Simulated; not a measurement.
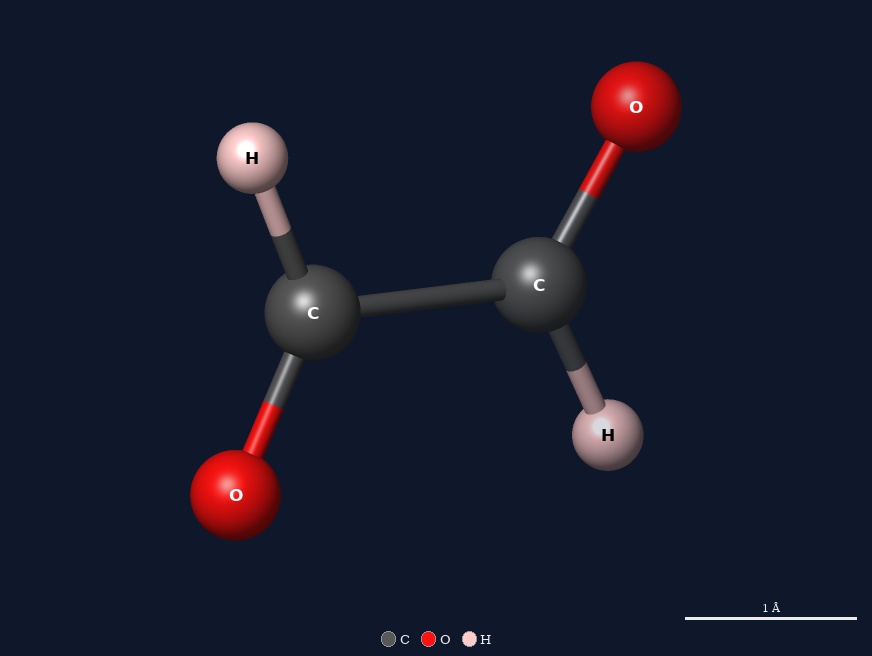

Charge +1, doublet. Geometry: a fixed input geometry, not necessarily a minimum. Basis: def2-SVP. Computed at fixed atoms with the program. R, U and RO name restricted, unrestricted and restricted open-shell orbitals; core potentials come with def2 and Stuttgart sets past Kr, some runs use density fitting (about 1 meV), and each entry rests on the lowest determinant that the runs found.

```xyz
6
charge 1, multiplicity 2
C     0.6072   -0.2378   -0.4948
C    -0.5777    0.2220    0.4682
O     1.1416    0.6252   -1.0555
O    -1.2133   -0.5588    1.1063
H     0.7991   -1.3141   -0.5326
H    -0.8178    1.2964    0.5471
```

Give total energies (hartree), correlation energies and ⟨S²⟩ of the determinant for U-MP2 (4 frozen); UHF.

| method | energy (Eh) | correlation (mEh) | ⟨S²⟩ |
| --- | --- | --- | --- |
| UHF | -226.0548 | – | 0.83 |
| U-MP2 (4 frozen) | -226.6182 | -563.4 | 0.83 |
